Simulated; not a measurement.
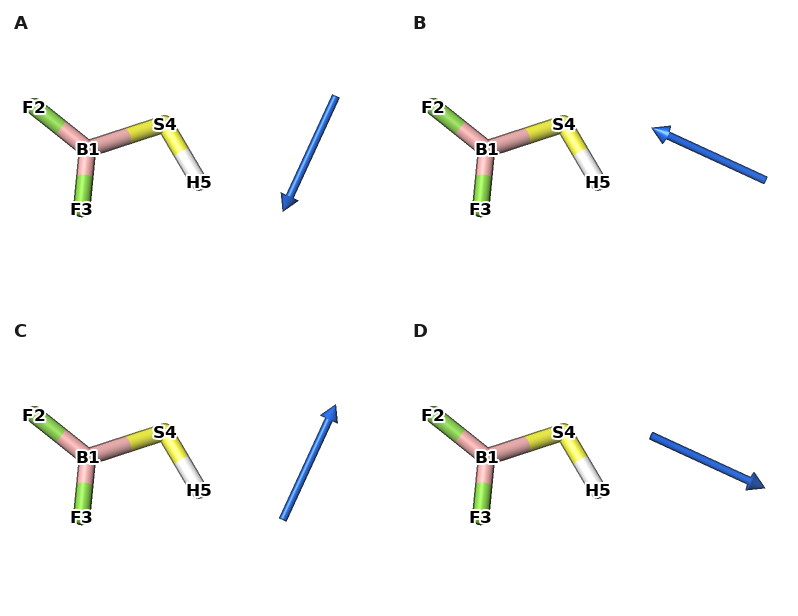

The same molecule four times, each with an arrow. The computed structure is the end point of a PBE0-D4/def2-TZVP optimisation. Properties computed with RKS PBE0-D4/def2-TZVP.

Question: Which arrow points along the dipole moment, from the negative to the positive end?

Answer: D. The dipole moment is 1.31 D; it points from the side of F2 to the side of H5 (the outermost atoms at the two ends).

The PBE0-D4/def2-TZVP relaxation behind this (5 atoms in its input) needed 18 s of wall time on 4 threads of Intel Xeon at 2.5 GHz. The host was shared, and the program was a development build.
